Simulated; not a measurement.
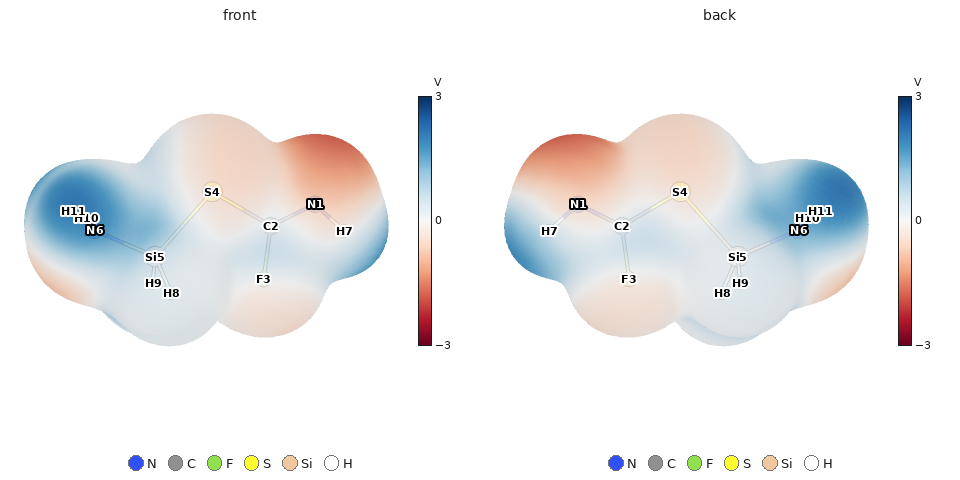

CH₅FN₂SSi (SMILES N=C(F)S[SiH2]N). The electrostatic potential painted on the density surface at 0.002 e/bohr³, seen from the front and from behind; red is negative and blue positive.

Geometry: PBE0-D4/def2-TZVP.

All numbers below come from RKS PBE0-D4/def2-TZVPP.

Input

```
crystal:
  periodic: [false, false, false]
  atoms:
    - {symbol: N, position_ang: [2.874633, -1.315868, 0.491567]}
    - {symbol: C, position_ang: [1.710048, -0.878414, 0.509085]}
    - {symbol: F, position_ang: [0.875320, -1.038902, 1.568627]}
    - {symbol: S, position_ang: [0.975044, -0.000054, -0.809203]}
    - {symbol: Si, position_ang: [-1.014727, 0.388128, -0.011647]}
    - {symbol: N, position_ang: [-1.901699, 1.251131, -1.183356]}
    - {symbol: H, position_ang: [3.113815, -1.797687, 1.355101]}
    - {symbol: H, position_ang: [-0.886257, 1.218113, 1.205657]}
    - {symbol: H, position_ang: [-1.683588, -0.905351, 0.246677]}
    - {symbol: H, position_ang: [-1.730552, 2.229022, -1.349914]}
    - {symbol: H, position_ang: [-2.266736, 0.792980, -2.001997]}
basis:
  gaussian: {orbitals: def2-TZVPP}
hamiltonian: {xc: pbe0, dispersion: d4}
output: {orbitals: {seedname: orbitals}}
```

Run with:

```sh
dft run in.yaml --threads 4 --pin off --events-out ev --progress --plain --max-ram 10444MiB
```

**Which sites attract a positive test charge, and which a negative one?**

A positive charge is drawn to the negative regions and a negative charge to the positive ones. The most negative region (about −1.7 V) lies over N1, the most positive (about +2.2 V) over H10 and H11. N1 is a likely acceptor of a hydrogen bond.

Time and hardware: the PBE0-D4/def2-TZVPP single point behind this (11 atoms in its input) needed 5.5 s of wall time on 4 threads of AMD EPYC 7R43. The host was shared, and the program was a development build.
